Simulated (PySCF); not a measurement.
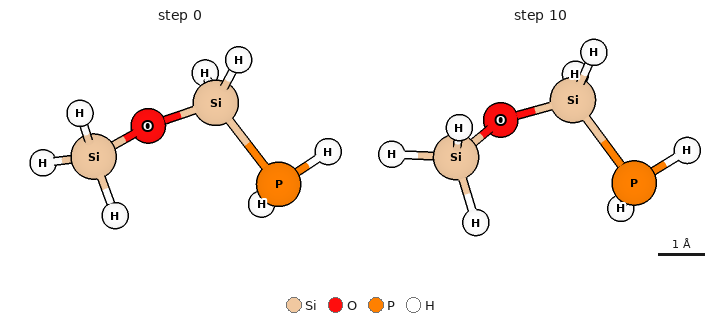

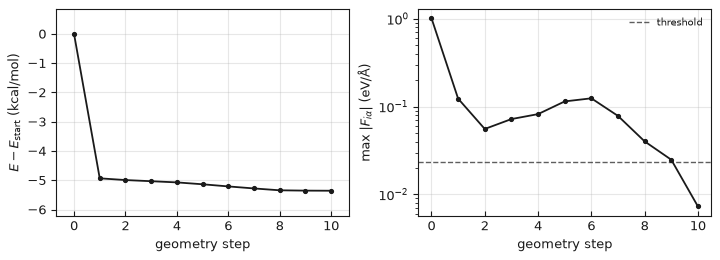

First and last geometry of a relaxation of Si$_{2}$PH$_{7}$O, with the history of the run. Style: ball-and-stick. Shown from a free direction.

The start comes from GFN2-xTB.

All numbers below come from PBE0-D3(BJ)/def2-SVP geometry optimisation, gas phase in PySCF. 

### Did the run converge, and what did it change?

It converged. After 10 geometry steps the energy has fallen by 5.36 kcal/mol. The largest force component goes from 1 to 0.0073 eV/Å. An H atom moves most after the best rigid fit: 0.56 Å. By element the largest moves are H 0.56 Å, O 0.33 Å, P 0.24 Å, Si 0.15 Å. Near-neighbour distances that change, for instance: H–P 1.385 → 1.429 Å, O–Si 1.615 → 1.658 Å, H–Si 1.461 → 1.494 Å, P–Si 2.240 → 2.264 Å. Bond angles that change, for instance: Si–O–Si 160.5° → 143.2°, O–Si–H 103.8° → 108.0°, O–Si–H 106.4° → 110.3°. The run took roughly 30 core-seconds on a shared host.
